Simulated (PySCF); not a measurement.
## C5H5ClN2: NMR shielding calculation

System: C5H5ClN2 (2-chloro-3-methylpyrazine).
Method: GIAO KT2/pcSseg-1 NMR shielding, non-relativistic, gas phase (PySCF 2.14.0).

The geometry comes from this level: GFN2-xTB, MD frame at 5850 fs, 800 K. Figures and captions count atoms from 1; the log counts them from 0 in places.

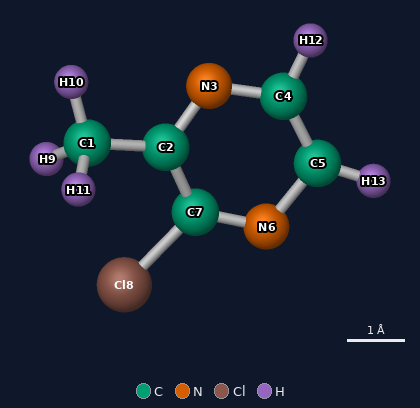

Figure 1. The structure (ball-and-stick view, seen at a tilt; atoms are numbered from 1 in the order of the input). Bond lengths as drawn: C–C 1.41 to 1.45 Å, C–Cl 1.83 Å, C–H 1.04 to 1.18 Å and C–N 1.29 to 1.48 Å.

**The input**
```
{"job": {"kind": "nmr", "xc": "KT2", "basis": "pcSseg-1", "pop": false}, "charge": 0, "multiplicity": 1}
C     -4.289351    -1.371141    -1.126322
C     -3.122029    -0.812773    -0.462706
N     -3.164292     0.441035    -0.046657
C     -2.242001     0.812470     0.824221
C     -1.080617     0.071386     1.114223
N     -0.901591    -1.215448     0.410284
C     -1.887330    -1.517561    -0.362478
Cl    -1.831167    -3.088384    -1.299540
H     -4.034539    -1.766676    -2.133572
H     -5.068330    -0.562064    -1.325709
H     -4.647584    -2.314312    -0.519067
H     -2.555101     1.833116     1.187577
H     -0.268390     0.210429     1.750546
```

The first line tells a small driver script what to run in PySCF; the rest is the geometry in Å.

Hardware: 1 CPU thread, shared host.

Command:
```bash
OMP_NUM_THREADS=1 python <driver script> task.json out
```

**What the program printed**
```
coarse grid: 12280 points
cycle   1  E = -771.7628705669  dE =  1.027e+00  |g| = 4.721e-01  |ddm| = 3.558e+00
cycle   2  E = -771.6416271117  dE =  1.212e-01  |g| = 8.602e-01  |ddm| = 1.513e+00
cycle   3  E = -771.8051357604  dE = -1.635e-01  |g| = 2.002e-01  |ddm| = 1.044e+00
cycle   4  E = -771.8143428370  dE = -9.207e-03  |g| = 7.896e-02  |ddm| = 2.814e-01
cycle   5  E = -771.8158183114  dE = -1.475e-03  |g| = 3.051e-02  |ddm| = 9.324e-02
cycle   6  E = -771.8160291932  dE = -2.109e-04  |g| = 8.097e-03  |ddm| = 3.128e-02
cycle   7  E = -771.8160415960  dE = -1.240e-05  |g| = 3.893e-03  |ddm| = 1.130e-02
cycle   8  E = -771.8160451839  dE = -3.588e-06  |g| = 1.467e-03  |ddm| = 5.005e-03
final grid: 116632 points
cycle   9  E = -771.8023762807  dE = -2.471e-04  |g| = 2.426e-02  |ddm| = 7.283e-02
cycle  10  E = -771.8020637838  dE =  3.125e-04  |g| = 3.987e-02  |ddm| = 7.123e-02
cycle  11  E = -771.8024753929  dE = -4.116e-04  |g| = 9.151e-03  |ddm| = 5.707e-02
cycle  12  E = -771.8024941695  dE = -1.878e-05  |g| = 4.011e-03  |ddm| = 1.217e-02
cycle  13  E = -771.8024991821  dE = -5.013e-06  |g| = 8.367e-04  |ddm| = 5.369e-03
cycle  14  E = -771.8024993489  dE = -1.668e-07  |g| = 2.331e-04  |ddm| = 9.032e-04
cycle  15  E = -771.8024993604  dE = -1.150e-08  |g| = 8.827e-05  |ddm| = 2.940e-04
cycle  16  E = -771.8024993620  dE = -1.557e-09  |g| = 4.179e-05  |ddm| = 1.118e-04
cycle  17  E = -771.8024993623  dE = -3.763e-10  |g| = 1.346e-05  |ddm| = 5.170e-05
```

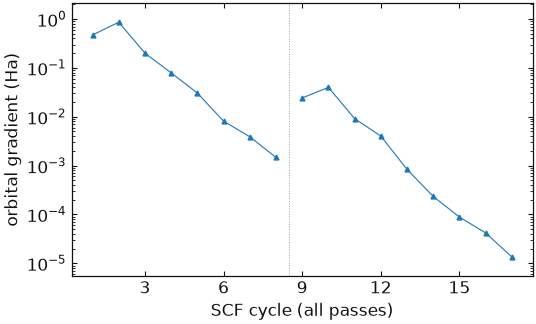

Figure 2. Convergence of the self-consistent field: orbital gradient against the SCF cycle. The dotted line marks the change from a coarse to the final integration grid. The first 8 cycles use a coarse grid, the final grid takes over at cycle 9, and the field converges after 17 cycles in all.

```
converged SCF energy = -771.8024993623

GIAO shielding tensors (ppm)
atom      isotropic    diamagn.    paramagn.     s11        s22        s33       span
  0 C      149.916     248.549     -98.633    133.538    145.835    170.375     36.837
  1 C       32.433     263.663    -231.231    -40.871      6.757    131.412    172.283
  2 N      -80.983     330.698    -411.681   -339.844   -153.871    250.767    590.611
  3 C       46.855     252.950    -206.094    -38.594     40.588    138.572    177.166
  4 C       36.162     252.573    -216.411    -53.909     35.731    126.665    180.573
  5 N      -98.647     330.934    -429.580   -336.927   -179.625    220.612    557.538
  6 C       25.526     251.935    -226.410    -52.891     55.456     74.011    126.902
  7 Cl     574.278    1149.546    -575.268    356.591    424.065    942.178    585.587
  8 H       27.484      28.079      -0.595     22.441     29.393     30.617      8.176
  9 H       27.396      23.714       3.682     23.217     26.162     32.807      9.590
 10 H       27.031      23.178       3.852     23.220     26.194     31.677      8.457
 11 H       22.141      29.199      -7.059     17.266     23.917     25.239      7.974
 12 H       23.295      34.027     -10.731     20.546     22.305     27.035      6.490
```

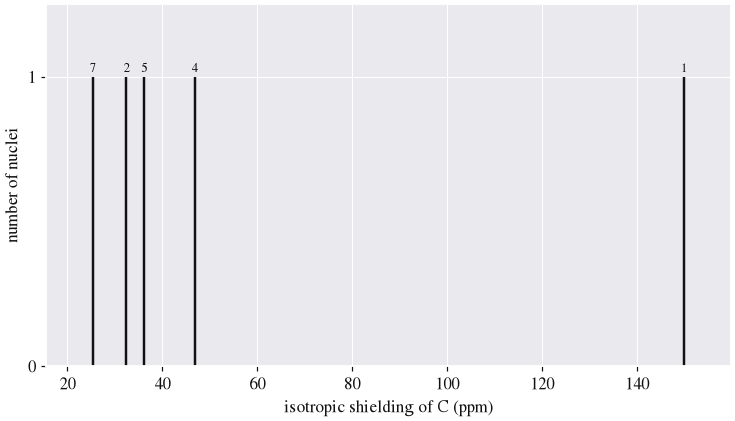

Figure 3. Isotropic shieldings of the carbon nuclei in this fixed geometry, labelled by atom number; shielding grows to the right, so chemical shift grows to the left. The least shielded is C7 (25.5 ppm), the most shielded C1 (149.9 ppm).

**Key numbers**

| quantity | value |
| --- | --- |
| outcome | converged |
| total energy | −771.802499 hartree |
| HOMO | −6.55 eV |
| LUMO | −2.92 eV |
| dipole moment | 1.84 D |
| isotropic shielding, C | 25.5 to 149.9 ppm |
| isotropic shielding, N | −98.6 to −81.0 ppm |
| isotropic shielding, Cl | 574.3 ppm |
| isotropic shielding, H | 22.1 to 27.5 ppm |
| wall time | 30 s |
| peak memory | 0.6 GiB |

Hardware used: one thread of Arm Neoverse V1. The machine was shared with other jobs.
